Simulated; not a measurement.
**Single-point calculation, with input and output: CmPd$_{3}$**

System: CmPd$_{3}$ (Pm-3m, 4 atoms in the cell).
Method: DFT LDA, scalar-relativistic, plane waves, PAW, spin-polarised.

It belongs to a series of runs on one base structure; here: volume × 1.040. Figures and captions count atoms from 1; the log counts them from 0 in places.

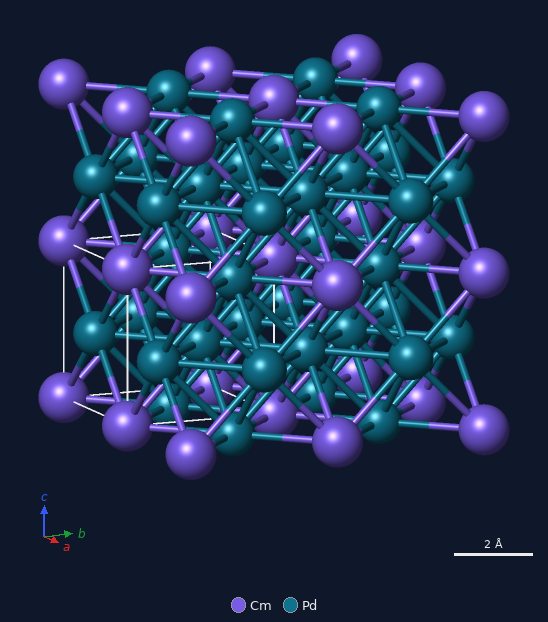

Fig. 1: The structure (ball-and-stick view of the cell of the calculation, repeated 2 × 2 × 2, seen slightly off an axis). Near neighbours in the crystal (not all of them lie inside the picture): Cm has 12 Pd at 2.92 Å; Pd has 4 Cm at 2.92 Å and 8 Pd at 2.92 Å.

Input
```yaml
crystal:
  lattice:
    - [4.1230846036, 0.0, 0.0]
    - [0.0, 4.1230846036, 0.0]
    - [0.0, 0.0, 4.1230846036]
  atoms:
    - { symbol: Cm, position: [0.0, 0.0, 0.0], spin: 7.23 }
    - { symbol: Pd, position: [0.0, 0.5, 0.5] }
    - { symbol: Pd, position: [0.5, 0.5, 0.0] }
    - { symbol: Pd, position: [0.5, 0.0, 0.5] }
basis:
  ecutwfc: 420
  ecutrho_ratio: 4
kpoints:
  mp_grid: { grid: [8, 8, 8] }
hamiltonian:
  xc: lda
scf:
  occupations: { method: gaussian, width: 0.05 }
output:
  forces: true
  stress: true
  eigenvalues: true
  populations: true
  write_density: true
  write_potential: true
  elf: true
  volumetric_format: npy
magnetization:
  spin_polarized: true
```

Run on 4 threads of an Arm (aarch64) CPU, shared host.

Launched with:
```bash
dft run input.yaml --threads 4 --pin off --max-ram 4096MiB --backend cpu --events-out ev --progress --plain --runs-dir out
```

The program's output
```
Cm: projections on atomic orbitals take those of the free atom [Xe 4f14 5d10] 5f7 6s2 6p6 6d1 7s2, of charge +0.00 (hamiltonian.pseudopotentials.projection_atoms); the dataset's partial waves leave at most 1.5e-4 of an orbital's norm unspanned inside its sphere
Engine: dft, aarch64-unknown-linux-gnu
Pseudopotentials: kind: paw
Pseudopotential: Cm, paw, valence charge 18, recommended cutoff 420 eV (normal), Cm.paw
Pseudopotential: Pd, paw, valence charge 18, recommended cutoff 420 eV (normal), Pd.paw
Functional definition: SPW92
  exchange = slater_x
  correlation = pw_c
Crystal: 4 atoms, lattice volume = 70.092 Å³
Basis set: ecut = 420 eV, 1357 PW (Γ)
Bands: 48, of which v1, the nominal top of the filled ones, is band 36 counted from 1 (35 counted from 0)
Symmetry: 48 space group operations
Space group: Pm-3m (ITA 221), of the structure as read, at distance tolerance 4.1e-5 Å
Magnetic group: BNS 221.92 (UNI 1594), of the structure as read, at distance tolerance 4.1e-5 Å
k-points: 35 of 512
Non-local potential: Cm, projectors of the file, l = 0: 3, l = 1: 2, l = 2: 2, l = 3: 3
Non-local potential: Pd, projectors of the file, l = 0: 2, l = 1: 2, l = 2: 2, l = 3: 1
PAW form: soft (Blöchl's): semilocal exchange-correlation on the pseudo side does not see the compensation charge
PAW frozen core: Cm, regenerated for the run's functional, and the local potential with it (the file was generated under x = pbe(κ = 0.804, μ = 0.2195149727645171), c = pbe(β = 0.06672455060314922))
PAW frozen core: Pd, regenerated for the run's functional, and the local potential with it (the file was generated under x = pbe(κ = 0.804, μ = 0.2195149727645171), c = pbe(β = 0.06672455060314922))
PAW one-centre angular grid: Cm, 590 points (default); XC on 64 Gauss nodes
PAW one-centre angular grid: Pd, 590 points (default); XC on 64 Gauss nodes
Initial density: superposition of atomic densities (chi_scale 0.1, normalization cell, long waves kept (reshape's long-wave potential 0.00 eV rms))
Starting moments: Σ|m| = 7.23 μB on 1 of 4 sites
Initial wavefunctions: pseudopotential atomic-orbital guess
Functional: x = slater, c = lda
SCF iter   1: F=—  HF=-36337.211758 eV  |F-HF|=—  |Δ(HF+E_count)|=         —  Δρ=1.79e-1 (↑1.71e-1 ↓1.79e-1)  dr2=1.42e2  dr2_m=7.41e-2  M=6.989 μB ∫|m|=7.046 μB  β_m=0.30  ethr=3.10e-3  ⟨swp⟩=5.8  Hψ=10886  notcnv=0
Mixer restart at iter 1: flushing history
preconditioner: auto → Kerker (q_TF=auto, 2.741 Å⁻¹)  [metal: Δε(μ)=0.016 eV  Ē_g=8.575 eV  σ=0.050 eV  W_gap=0.17  n_scr=26 (ndim 8)  ℏωp=30.1 eV  f_vac=0.000  D(μ)=2.79/eV (n_scr^D=26)]
spin=Collinear: Kerker preconditioning applied to the charge; magnetization (m = ρ↑ − ρ↓) channel mixes plain (no charge-response kernel on spin).
SCF iter   2: F=—  HF=-36320.459494 eV  |F-HF|=—  |Δ(HF+E_count)|=    1.68e1  Δρ=5.55e-2 (↑4.79e-2 ↓5.55e-2)  dr2=1.38e1  dr2_m=2.21e-2  M=6.989 μB ∫|m|=6.989 μB  β_m=0.36  ethr=3.10e-3  ⟨swp⟩=3.2  Hψ=7627  notcnv=0  defer=223
SCF iter   3: F=—  HF=-36318.586479 eV  |F-HF|=—  |Δ(HF+E_count)|=    1.87e0  Δρ=1.85e-2 (↑1.78e-2 ↓1.85e-2)  dr2=9.30e-1  dr2_m=5.46e-3  M=6.999 μB ∫|m|=7.002 μB  β_m=0.66  ethr=3.10e-3  ⟨swp⟩=2.1  Hψ=5868  notcnv=0  defer=223
SCF iter   4: F=—  HF=-36318.418968 eV  |F-HF|=—  |Δ(HF+E_count)|=   1.68e-1  Δρ=5.67e-3 (↑4.77e-3 ↓5.67e-3)  dr2=5.49e-2  dr2_m=3.03e-4  M=6.988 μB ∫|m|=6.998 μB  β_m=0.62  ethr=1.29e-3  ⟨swp⟩=2.2  Hψ=6741  notcnv=0  defer=227
SCF iter   5: F=—  HF=-36318.448194 eV  |F-HF|=—  |Δ(HF+E_count)|=   2.92e-2  Δρ=4.48e-3 (↑1.88e-3 ↓4.48e-3)  dr2=2.25e-2  dr2_m=2.27e-3  M=6.987 μB ∫|m|=7.001 μB  β_m=0.81  ethr=7.63e-5  ⟨swp⟩=2.0  Hψ=5792  notcnv=0  defer=227
SCF iter   6: F=—  HF=-36318.481018 eV  |F-HF|=—  |Δ(HF+E_count)|=   3.28e-2  Δρ=2.26e-3 (↑9.68e-4 ↓2.26e-3)  dr2=8.18e-3  dr2_m=3.63e-4  M=6.984 μB ∫|m|=6.999 μB  β_m=0.91  ethr=3.12e-5  ⟨swp⟩=2.0  Hψ=5583  notcnv=0  defer=227
SCF iter   7: F=—  HF=-36318.484334 eV  |F-HF|=—  |Δ(HF+E_count)|=   3.32e-3  Δρ=4.70e-4 (↑4.70e-4 ↓4.29e-4)  dr2=6.32e-4  dr2_m=5.56e-5  M=6.982 μB ∫|m|=6.997 μB  β_m=0.92  ethr=1.14e-5  ⟨swp⟩=2.0  Hψ=6188  notcnv=0  defer=226
SCF iter   8: F=—  HF=-36318.484344 eV  |F-HF|=—  |Δ(HF+E_count)|=   1.04e-5  Δρ=2.92e-4 (↑2.92e-4 ↓1.91e-4)  dr2=9.85e-5  dr2_m=7.43e-6  M=6.981 μB ∫|m|=6.996 μB  β_m=0.96  ethr=8.78e-7  ⟨swp⟩=1.8  Hψ=3978  notcnv=0  defer=226
SCF iter   9: F=—  HF=-36318.484330 eV  |F-HF|=—  |Δ(HF+E_count)|=   1.39e-5  Δρ=7.23e-5 (↑7.23e-5 ↓6.73e-5)  dr2=1.39e-5  dr2_m=2.10e-7  M=6.981 μB ∫|m|=6.996 μB  β_m=0.98  ethr=1.37e-7  ⟨swp⟩=1.6  Hψ=3800  notcnv=0  defer=226
SCF iter  10: F=—  HF=-36318.484325 eV  |F-HF|=—  |Δ(HF+E_count)|=   5.29e-6  Δρ=1.09e-5 (↑1.04e-5 ↓1.09e-5)  dr2=3.46e-7  dr2_m=1.14e-8  M=6.981 μB ∫|m|=6.996 μB  β_m=0.99  ethr=1.93e-8  ⟨swp⟩=2.1  Hψ=4951  notcnv=0  defer=226
SCF iter  11: F=—  HF=-36318.484325 eV  |F-HF|=—  |Δ(HF+E_count)|=   4.42e-8  Δρ=5.21e-6 (↑2.07e-6 ↓5.21e-6)  dr2=5.13e-8  dr2_m=4.24e-9  M=6.981 μB ∫|m|=6.996 μB  β_m=1.00  ethr=4.80e-10  ⟨swp⟩=2.0  Hψ=4745  notcnv=0  defer=226
SCF iter  12: F=-36318.484325 eV  HF=-36318.484325 eV  |F-HF|=1.96e-9  |Δ(HF+E_count)|=   4.48e-8  Δρ=9.32e-7 (↑9.32e-7 ↓6.35e-7)  dr2=2.82e-9  dr2_m=1.07e-10  M=6.981 μB ∫|m|=6.996 μB  ethr=7.13e-11  ⟨swp⟩=11.1  Hψ=20065  notcnv=0
SCF 1 converged in 12 iterations: F = -36318.484325 eV  dr2 = 2.82e-9
  greatest PAW one-centre occupation: 0.998 electrons in one spin orbital (limit 2), on the Pd atom at site 2 (counted from 0), in its partial waves of l = 0
```

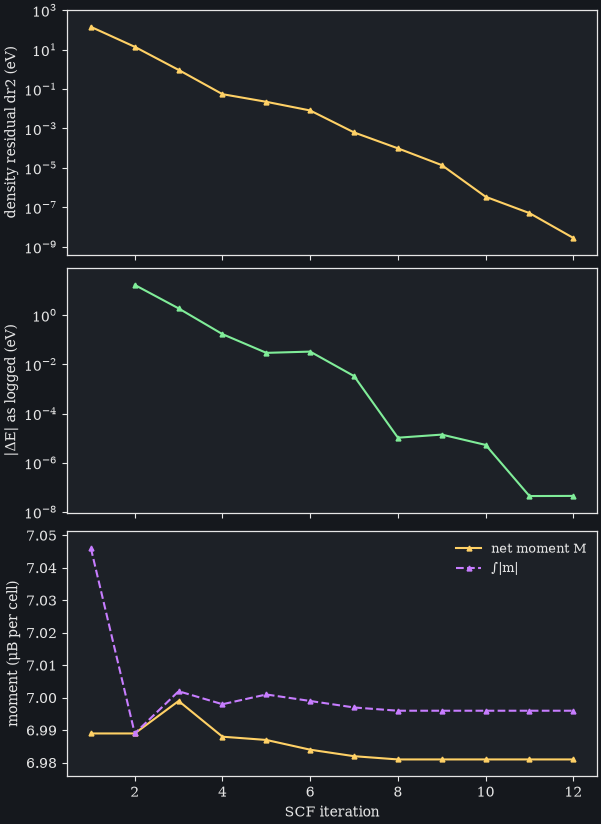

Fig. 2: Convergence of the self-consistent field: density residual dr2, size of the energy change and magnetic moment against the SCF iteration. The residual falls at every step. The net moment stays at 7.0 μB per cell.

```
SCF converged after 12 iterations
Magnetization: 6.9813 μB (39.4906 up, 32.5094 down)
Absolute magnetization: 6.9957 μB (∫|ρ↑−ρ↓|, with the PAW one-centre terms)
Spin contamination: 0.0354 ħ² per cell (⟨S²⟩ above its minimum at these occupations)
Per-site moments (μB) at R_I (Å): [(6.588021906921347, 1.2026276965772058), (0.054315455050607996, 1.2026276965772058), (0.05431545505060653, 1.2026276965772058), (0.054315455050607586, 1.2026276965772058)]
Free energy (F): -36318.484325 eV
Harris-Foulkes:  -36318.484325 eV  (|F-HF|=1.96e-9)
Internal energy: -36318.483106 eV  (E = F + TS)
E sigma→0 (E₀):  -36318.483715 eV
Entropy (-TS):   -0.001219 eV (-0.305 meV/atom)
Fermi energy:    18.492263 eV
--- Per-component energies (eV) ---
  E_band       = -362.159410
  E_kinetic    = 1906.443208
  E_local      = -7109.824470  (includes V_loc(G=0)·N_el)
  E_nonlocal   = 1454.730259
  E_hartree    = 2848.338709
  E_xc         = -680.398804
  E_vxc        = -829.395214  (∫ρ·V_xc dr)
  E_paw        = -24364.143434  (= ΣΔE_a)
  E_vpaw       = -1480.791284  (= ΣTr[D̂ρ^β])
  E_aug_tail   = 0.000567  (compensation charges beyond the density's cutoff)
  E_ewald      = -10376.020824
  E_core_change = 2.391684  (= ΣΔE_core)
  E_smearing   = -0.001219  (= −TS)
  E_closure    = 0.000000  (closes the sum)
  Σ components = -36318.484325   (vs F -36318.484325, Δ=0.00e0)
--- Forces (eV/Å), atoms counted from 1 ---
  atom   1  Cm    -0.00000000    -0.00000000    -0.00000000
  atom   2  Pd     0.00000000     0.00000000     0.00000000
  atom   3  Pd    -0.00000000    -0.00000000     0.00000000
  atom   4  Pd    -0.00000000    -0.00000000    -0.00000000
  max |Σ_I F_I| component: 3.37e-29 eV/Å
--- Stress (GPa, compression-positive) ---
       -8.224449       0.000000       0.000000
       -0.000000      -8.224449       0.000000
        0.000000       0.000000      -8.224449
  P = ⅓ Tr σ = -8.2244 GPa (-82.244 kbar)
--- Band table (eV; the first three rows and the last of 70) ---
  k-point 0 ↑: bands = ["-65.1463", "-65.1212", "-65.1212", "-32.0331", "-31.0228", "-31.0228", "-31.0228", "-30.9715", "-30.9715", "-30.9715", "-30.7923", "-30.7923", "-30.7923", "-2.0330", "-2.0330", "-2.0330", "12.0384", "13.7521", "13.7521", "14.2069", "14.2905", "14.2905", "14.2905", "16.2883", "16.2883", "16.2883", "16.8239", "16.8239", "16.8239", "16.8755", "16.8755", "16.8755", "16.9163", "17.5616", "17.5616", "18.0453", "18.4890", "18.4890", "18.4890", "22.3214", "22.3214", "22.7854", "22.7854", "22.7854", "25.5040", "25.5040", "25.5040", "29.6382"]
  k-point 1 ↑: bands = ["-65.1454", "-65.1221", "-65.1212", "-32.0360", "-31.0202", "-31.0202", "-31.0160", "-30.9724", "-30.9724", "-30.9717", "-30.7959", "-30.7941", "-30.7941", "-2.0701", "-2.0367", "-2.0367", "12.2568", "13.8710", "13.8748", "14.2962", "14.3411", "14.3994", "14.3994", "16.1664", "16.2615", "16.2615", "16.7339", "16.8558", "16.8584", "16.8584", "16.9339", "16.9339", "16.9825", "17.4997", "17.6475", "17.9772", "18.2596", "18.2596", "18.4893", "21.1766", "22.2188", "22.5702", "22.5702", "23.3649", "25.4424", "25.6273", "25.6273", "28.6635"]
  k-point 2 ↑: bands = ["-65.1431", "-65.1244", "-65.1212", "-32.0430", "-31.0131", "-31.0131", "-30.9986", "-30.9751", "-30.9751", "-30.9722", "-30.8054", "-30.7984", "-30.7984", "-2.1578", "-2.0454", "-2.0454", "12.8560", "14.1836", "14.2033", "14.4838", "14.5364", "14.7132", "14.7132", "15.9005", "16.2168", "16.2168", "16.5219", "16.7767", "16.7767", "16.7810", "17.0931", "17.1990", "17.1990", "17.3582", "17.7182", "17.7571", "17.7571", "17.9010", "18.4900", "19.6344", "21.9077", "21.9077", "21.9497", "23.5516", "25.3014", "26.2813", "26.2813", "27.5530"]
  k-point 34 ↓: bands = ["-65.0921", "-65.0921", "-65.0921", "-31.0124", "-31.0124", "-31.0124", "-30.9100", "-30.8810", "-30.8810", "-30.8810", "-30.7200", "-30.7200", "-28.6363", "0.2297", "0.2297", "0.2297", "14.0930", "14.0930", "14.0930", "14.3362", "15.8557", "15.8557", "15.8557", "16.5266", "16.5266", "16.5266", "16.6801", "16.6801", "18.2124", "18.2124", "18.2124", "18.7611", "20.1443", "20.1443", "20.1443", "20.4216", "20.4216", "20.4216", "21.1937", "21.4844", "21.4844", "21.4844", "21.9846", "21.9846", "21.9846", "26.4370", "26.4370", "28.1909"]
--- Löwdin populations: 4 sites ---
  site symbol       q [e]    m [muB]
     0     Cm     19.3783     6.8567
     1     Pd     17.3060     0.0463
     2     Pd     17.3060     0.0463
     3     Pd     17.3060     0.0463
  spilling = 0.009771 (of n_electrons = 72.000000)
```

File populations.tsv
```
# site	symbol	l	j	q_up	q_dn
# orbitals = lowdin
# n_electrons = 72.000000
# spilling = 0.009771
# projection_atom_Cm: [Xe 4f14 5d10] 5f7 6s2 6p6 6d1 7s2
0	Cm	0_6S	-	0.989687	0.990651
0	Cm	0_7S	-	0.644893	0.628591
0	Cm	1_6P	-	2.991681	2.984253
0	Cm	2_6D	-	1.530428	1.381452
0	Cm	3_5F	-	6.960840	0.275862
1	Pd	0_4S	-	0.993019	0.992343
1	Pd	1_4P	-	2.993120	2.992300
1	Pd	2_4D	-	4.690023	4.645239
2	Pd	0_4S	-	0.993019	0.992343
2	Pd	1_4P	-	2.993120	2.992300
2	Pd	2_4D	-	4.690023	4.645239
3	Pd	0_4S	-	0.993019	0.992343
3	Pd	1_4P	-	2.993120	2.992300
3	Pd	2_4D	-	4.690023	4.645239
```

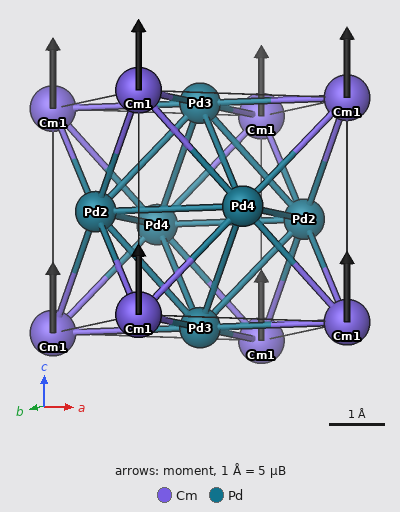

Fig. 3: Magnetic moments of the sites as black arrows (ball-and-stick view of the cell of the calculation, seen at an oblique angle; atoms are numbered from 1 in the order of the input); small moments hardly show. The run is collinear, so the axis drawn is arbitrary. Site moments: Cm1 (6.59 μB); all 3 Pd atoms (0.05 μB). They are counted near the atoms and needn't add up to the moment of the cell.

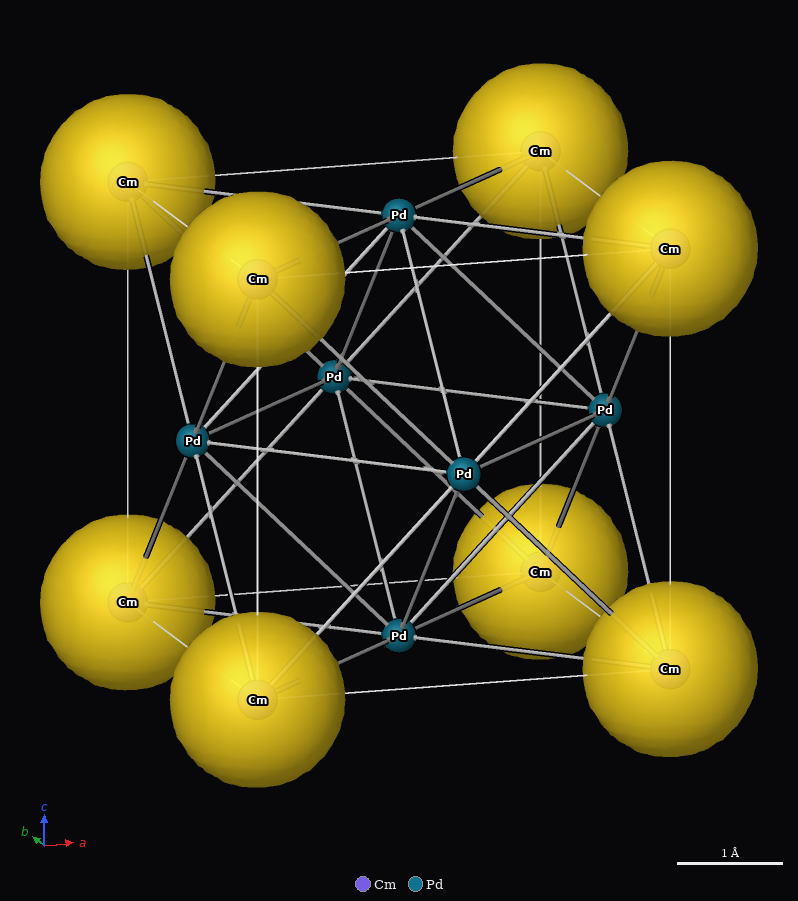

Fig. 4: Isosurfaces of the spin density at +0.6 (yellow) and −0.6 e/Å³ (cyan), seen slightly off an axis. Sticks mark near contacts. The outline is the cell set on symmetry axes. The cell of the calculation (4 atoms) carries 7.0 μB net. Only one sign reaches the isovalue. Core electrons are frozen (PAW), so the fields are smoothed inside the atomic spheres.

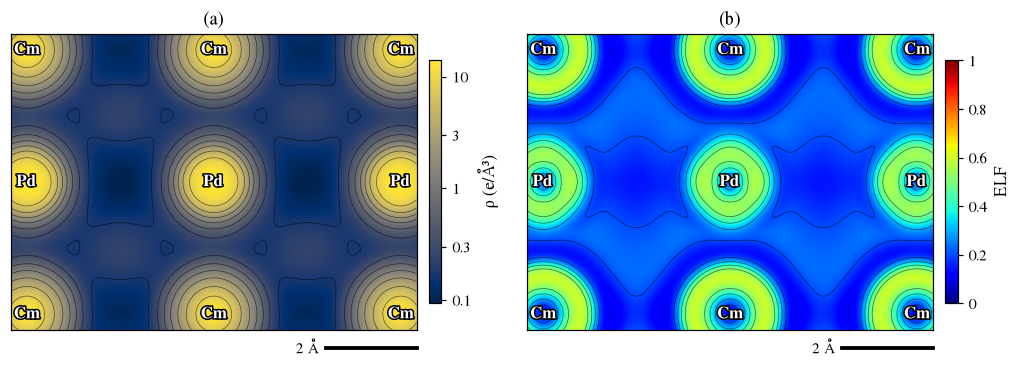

Fig. 5: (a) valence charge density (pseudo); (b) ELF on the (101) plane of the conventional cell. The section cuts through Cm and Pd sites. Cm–Pd (2.92 Å): ρ is about 0.26 e/Å³ halfway; the ELF is about 0.15 at the midpoint (no shared electron pair). Away from the nuclei the density in this plane falls to 0.09 e/Å³ at its lowest. The strong features right at Cm and Pd lie inside the PAW spheres (semicore, d or f shells) and say nothing about bonding.

Results in brief

| quantity | value |
| --- | --- |
| outcome | converged |
| space group (tolerance 0.01 Å) | Pm-3m (221) |
| electrons treated | 72 |
| free energy | −36318.4843 eV |
| Fermi energy | 18.492 eV |
| gap on the k-point mesh | none (metallic) |
| net moment of the cell | 6.98 μB |
| integrated absolute moment | 7.00 μB |
| pressure | −8.22 GPa |
| largest force (length of the vector) | under 0.001 eV/Å |
| wall time | 11 s (CPU time 41 s) |
| peak memory | 0.56 GiB |

The electronic state found may not be the lowest one. Spin–orbit coupling is left out, which matters for Cm. The cell is under a tension of 8.2 GPa at this level, so it is not at its equilibrium volume.
